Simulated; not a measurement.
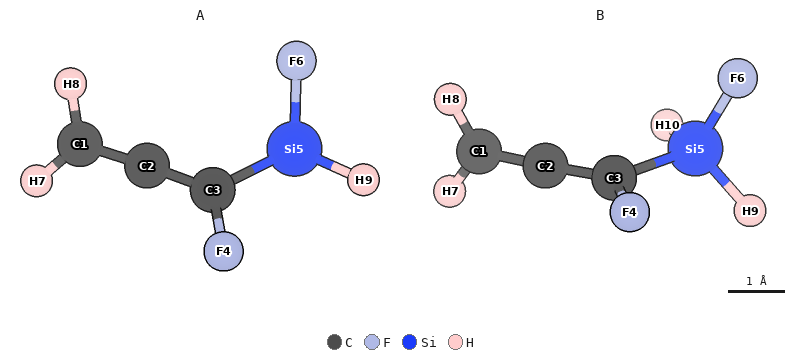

Two geometries of C3H4F2Si (coarse preliminary run), drawn at one scale. One is the start of a relaxation, the other its converged end. The picture is a ball-and-stick view, seen at a tilt.

The calculation used RKS PBE-D4/def2-SVP. Set-up: force threshold 0.03 eV/Å; at most 200 steps.

### Which of the two is the end point?

Structure B is the relaxed one. The start comes from a force field. The largest move after the best rigid fit is that of F4, 0.93 Å. Largest moves by element: F 0.93 Å, H 0.90 Å, C 0.37 Å, Si 0.03 Å. Among the contacts that change: C3–Si5 1.806 → 1.880 Å, C3–F4 1.438 → 1.365 Å, C1–H7 1.046 → 1.105 Å, Si5–H10 1.460 → 1.497 Å. Among the angles between lasting bonds that change: C2–C1–H8 116.5° → 121.4°, H7–C1–H8 120.6° → 117.0°, C3–Si5–H9 112.8° → 109.4°. Among other motions, groups turn about C3–Si5 by about 55°. The energy falls by 25.5 kcal/mol in 15 accepted moves (16 points after the start). Largest force component: 3 eV/Å at the start, 0.03 eV/Å at the end. The line search rejected the trial step at point 14 of the run, counted from 0. Cost: 19 s on 4 threads of Arm Neoverse V1, on a shared host.
